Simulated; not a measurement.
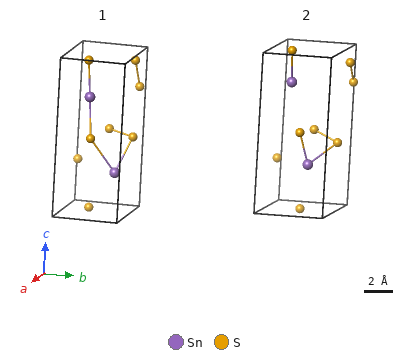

Two geometries of solid SnS4 (a generated structure, set up in P1) (coarse preliminary run), drawn at one scale. One is the start of a relaxation, the other its converged end. Style: ball-and-stick. Shown: the cell of the calculation, slightly off an axis.

All numbers below come from an electronic-structure code, DFT PBE, scalar-relativistic, plane waves, PAW. Settings: plane-wave cutoff 420 eV; k-point mesh 4 × 4 × 2; occupations gaussian; smearing width 0.1 eV; no spin polarisation; cell and atoms relaxed; force threshold 0.04 eV/Å; at most 70 steps.

Which of the two is the end point?

Structure 2 is the relaxed one. Over 18 accepted moves (22 points after the start) the energy falls by 147 meV per atom. The largest force component goes from 1.2 to 0.021 eV/Å. The pressure goes from 0.59 to 0.06 GPa. The line search rejected the trial steps at points 11, 17, 19 of the run, counted from 0. The SCF was repeated once at an unchanged geometry on a basis and grid sized afresh for the cell, which shifted the energy by 1.3 meV per atom at most. A Sn atom moves most relative to the cell: 1.09 Å roughly along [3 −3 1]. Largest moves by element: Sn 1.09 Å, S 0.69 Å. The volume changes by +18.1 %, with a 4.882 → 5.285 Å (+8.3 %), b 4.887 → 5.167 Å (+5.7 %), c 11.465 → 11.697 Å (+2.0 %), α 90.3° → 87.6°, β 99.2° → 92.0°, γ 90.2° → 90.9°. Near-neighbour distances that change, for instance: S–Sn 4.281 → 2.903 Å, S–Sn 2.844 → 3.940 Å, S–Sn 2.721 → 3.752 Å, S–Sn 2.976 → 3.691 Å. Near contacts open, among them: S–Sn (2.84 → 3.94 Å). Bond angles that change, for instance: Sn–S–S 60.1° → 96.0°, S–S–S 114.0° → 102.8°, Sn–S–S 88.6° → 80.1°. The space group stays P1 (No. 1). Cost: 7.9 min on 1 thread of Arm Neoverse V2 (shared host), peak memory 0.54 GiB.

Limits of the set-up: without a dispersion correction the spacing of layers or molecules that only dispersion holds together is unreliable.
